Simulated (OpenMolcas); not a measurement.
## A ladder of methods for BPH4 (SMILES BP)

The species is BPH4 (6 atoms), meant as a singlet with charge 0. As SMILES, `BP`. The shape is that of a GFN2-xTB optimisation.

```xyz
6

B     0.0027   -0.8680    0.1189
P     0.3787    0.9288    0.2596
H    -0.7775   -1.3512    0.8429
H     0.6592   -1.5409   -0.5759
H     0.5991    1.3191   -1.0437
H    -0.8623    1.5122    0.3982
```

Quantity: the energy change with the B1–H3 bond stretched from 1.169 to 1.461 Å, in eV. The values are calculated.

| level | kind | program | value (eV) | less FCI/STO-3G |
| --- | --- | --- | --- | --- |
| SVWN5/STO-3G (restricted) | LDA | OpenMolcas | 0.86 | +0.06 |
| r2SCAN/STO-3G (restricted) | meta-GGA | OpenMolcas | 0.90 | +0.10 |
| B3LYP/STO-3G (restricted) | global hybrid | OpenMolcas | 0.89 | +0.09 |
| M06-2X/STO-3G (restricted) | hybrid meta-GGA | OpenMolcas | 0.97 | +0.17 |
| PBE0/STO-3G (restricted) | global hybrid | OpenMolcas | 0.92 | +0.12 |
| B2PLYP/STO-3G (restricted) | double hybrid | OpenMolcas | 0.92 | +0.12 |
| CCSD(T)/STO-3G (restricted) | coupled cluster or CI | OpenMolcas | 0.81 | +0.01 |
| FCI/STO-3G | exact in the basis | OpenMolcas | 0.80 | 0.00 |

FCI/STO-3G is exact within its basis and frozen core, so for wave-function methods in that basis the difference is their error; functionals converge differently with the basis, so for them it is only a difference. The first shape isn't each level's own minimum. The values span 0.80 to 0.97 eV. All rows use very small basis sets, so even the best lies far from the true value.

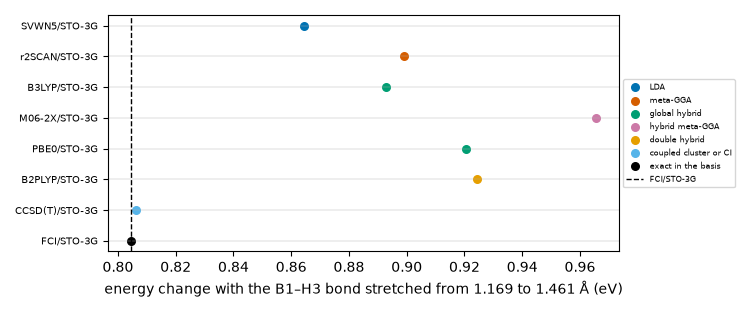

The values of the table, level by level.

Timing: 16 timed runs behind this (inputs of 6 atoms) took 2.4 to 63 s of wall time each (median 5.4 s), on one thread of Arm Neoverse V2 or Intel Xeon Platinum 8259CL (Skylake/Cascade Lake). Launch command of the longest: `pymolcas step2.inp > step2.log`. The hosts were shared with other jobs.
